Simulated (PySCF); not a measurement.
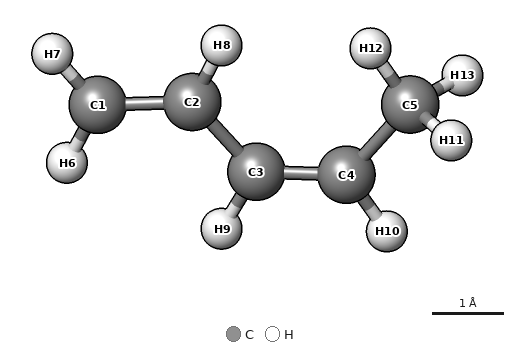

This is the input geometry for a relaxation of C5H8. Style: ball-and-stick. Shown at a tilt.

The start comes from GFN2-xTB. Its atoms were then displaced at random by about 0.01 Å.

These are results of PySCF 2.14.0, density-fitted response routines, PBE0-D3(BJ)/def2-TZVP geometry optimisation, gas phase, not measurements.

```xyz
13

C     2.2557   -0.7765   -0.7466
C     1.0178   -0.5741   -0.2371
C     0.2392    0.6393   -0.4427
C    -0.9252    0.9130    0.0366
C    -1.8255    0.0282    0.8722
H     2.7071    0.0141   -1.3514
H     2.8048   -1.6593   -0.5962
H     0.5913   -1.3479    0.3550
H     0.7531    1.3992   -1.0169
H    -1.4040    1.8680   -0.1881
H    -2.0599    0.5353    1.8317
H    -1.3512   -0.9193    1.1103
H    -2.7974   -0.1369    0.3628
```

Question: Where does the relaxation end?

Answer: The atom that moves furthest after the best rigid fit is H11 (0.15 Å). Largest moves by element: H 0.15 Å, C 0.05 Å. Some distances before and after: C3–C4 1.289 → 1.337 Å, C1–H7 1.050 → 1.083 Å, C4–C5 1.514 → 1.489 Å, C2–H8 1.064 → 1.086 Å. Bond angles that change, for instance: C5–C4–H10 111.4° → 115.4°, C3–C4–H10 120.4° → 117.2°, H12–C5–H13 110.7° → 108.0°. Over 6 geometry steps the energy falls by 0.155 eV.

Step by step:

```
step  E − E(0), eV
   0        0.0000
   1       -0.1437
   2       -0.1499
   3       -0.1518
   4       -0.1520
   5       -0.1549
   6       -0.1552
```

Final geometry:

```xyz
13

C     2.2468   -0.7497   -0.7267
C     1.0242   -0.5565   -0.2312
C     0.2537    0.6495   -0.4510
C    -0.9713    0.9083    0.0184
C    -1.8163    0.0287    0.8727
H     2.7334    0.0070   -1.3340
H     2.7970   -1.6640   -0.5426
H     0.5772   -1.3398    0.3737
H     0.7361    1.4089   -1.0620
H    -1.4105    1.8685   -0.2408
H    -1.9362    0.4604    1.8723
H    -1.4066   -0.9742    0.9886
H    -2.8218   -0.0639    0.4523
```

The end point in the same view:

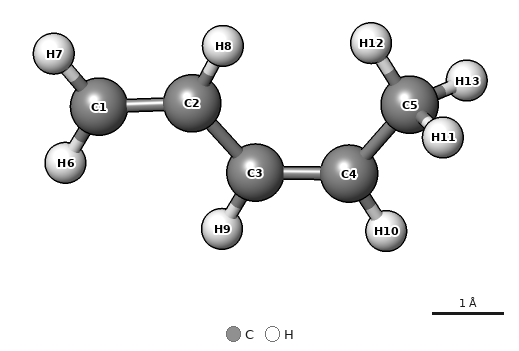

The PBE0-D3(BJ)/def2-TZVP geometry optimisation behind this (13 atoms in its input) took 71 s (wall time) on 2 threads of Intel Xeon Platinum 8375C, with a peak memory of 1 GiB. The host was shared with other jobs.
